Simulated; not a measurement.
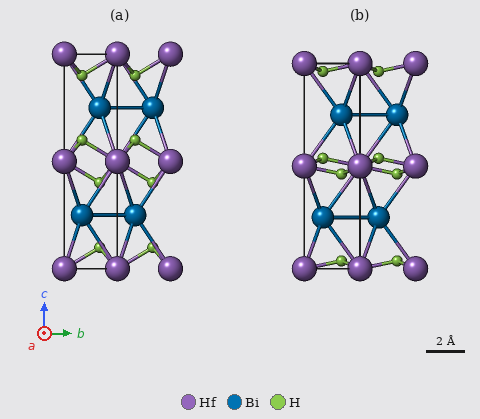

The structure of a crystal of HfBiH2 (a generated structure, set up in P6_3/mmc) (coarse preliminary run) before (left) and after (right) a relaxation, at one scale.

A ball-and-stick model of the cell of the calculation, repeated 1 × 2 × 1 with one cell outlined, seen along the a axis.

Theory: DFT PBE, scalar-relativistic, plane waves, PAW. Set-up: plane-wave cutoff 420 eV; k-point mesh 6 × 6 × 2; occupations gaussian; smearing width 0.1 eV; no spin polarisation; cell and atoms relaxed; force threshold 0.04 eV/Å; at most 70 steps.

Describe what moved and what it gained.

Answer. The largest moves relative to the cell, 0.67 Å, are those of H atoms. Hf and Bi stay in place. The drawn cell changes as follows: a = b 3.282 → 3.442 Å (+4.9 %), c 11.492 → 10.990 Å (−4.4 %); the volume changes by +5.2 %. Near-neighbour distances that change, for instance: H–Hf 2.211 → 2.031 Å, Hf–Hf 3.282 → 3.442 Å, Bi–Bi 3.282 → 3.442 Å, Bi–Hf 3.442 → 3.391 Å. Among the angles between lasting bonds that change: Hf–H–Hf 95.8° → 115.9°. The space group stays P6_3/mmc (No. 194). Over 7 accepted moves (9 points after the start) the energy falls by 258 meV per atom. The largest force component goes from 1.7 to 0.0069 eV/Å. Pressure: 3.77 GPa at the start and 0.09 GPa at the end. The line search rejected the trial step at point 7 of the run, counted from 0. At 1 point the geometry stayed and the basis and grid were re-selected for the new cell (energy shift of 1.0 meV per atom at most each time). The run took 61 s on 1 thread of Arm Neoverse V1, with other jobs on the host, peak memory 0.41 GiB.
